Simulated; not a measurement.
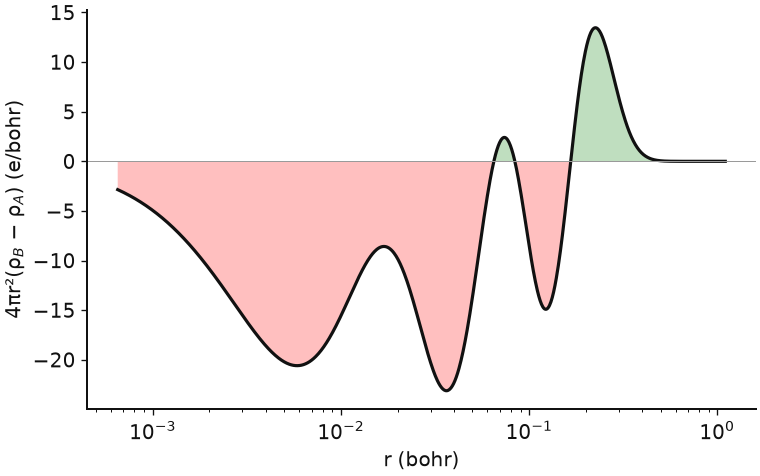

Two nuclei with the same 23 electrons, [Ar] 3d5 (3d3/2: 4, 3d5/2: 1), were computed: Ir⁵⁴⁺; Po⁶¹⁺. Theory: Dirac Kohn-Sham, BLYP, spin-unpolarised, spherical densities, point nucleus (computed with the in-house radial solver).

The plot shows the radial density of run B less that of run A; on the logarithmic r axis, areas aren't charges.

### Which run is A and which is B? Where does the charge move?

A is Po⁶¹⁺; B is Ir⁵⁴⁺. B holds 1.7 electrons more than A where the difference is positive (most at r = 0.23 bohr) and 1.7 electrons fewer where it is negative (most at r = 0.036 bohr), with no net change. The larger nuclear charge draws every shell in.

Timing: two timed runs behind this needed 0.08 s of wall time each, on one thread (processor not recorded).
